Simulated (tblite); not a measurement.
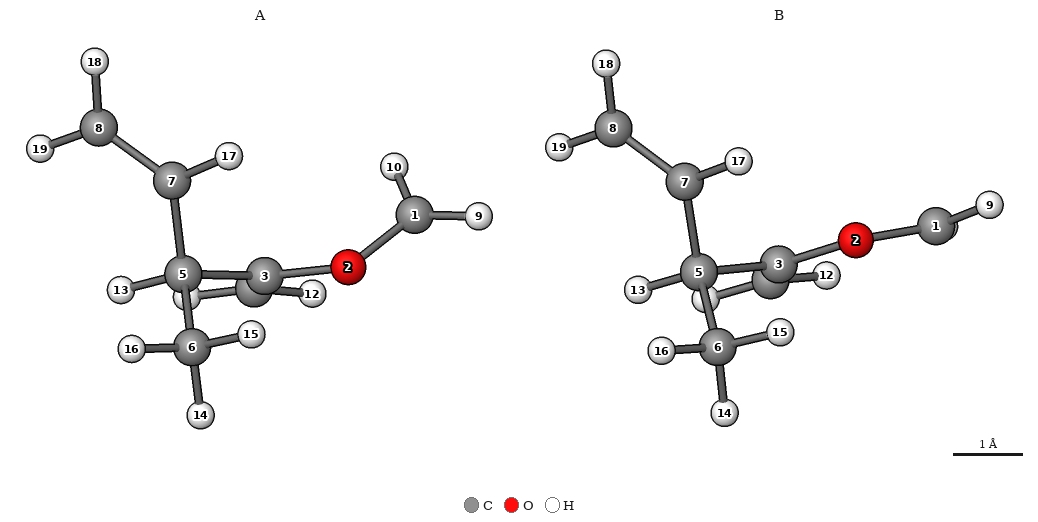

Two geometries of C7H11O (multiplicity 2), drawn at one scale. One is the start of a relaxation, the other its converged end. Style: ball-and-stick. Shown at a tilt.

Theory: tblite, GFN2-xTB geometry optimisation, gas phase. 

Question: Which geometry has the lower energy?

Answer: Structure B is the relaxed one. The largest move after the best rigid fit is that of an H atom, 1.03 Å. Largest moves by element: H 1.03 Å, O 0.43 Å, C 0.18 Å. Among the contacts that change: C–O 1.375 → 1.350 Å, C–O 1.361 → 1.337 Å, C–C 1.531 → 1.517 Å, C–C 1.332 → 1.319 Å. Bond angles that change, for instance: O–C–H 117.5° → 122.8°, H–C–H 126.8° → 122.3°, C–O–C 120.5° → 124.1°. Groups turn about C–O by about 40°. Over 68 geometry steps the energy falls by 18.5 kJ/mol. The run took 0.44 s on 1 thread of Arm Neoverse V1, with other jobs on the host.
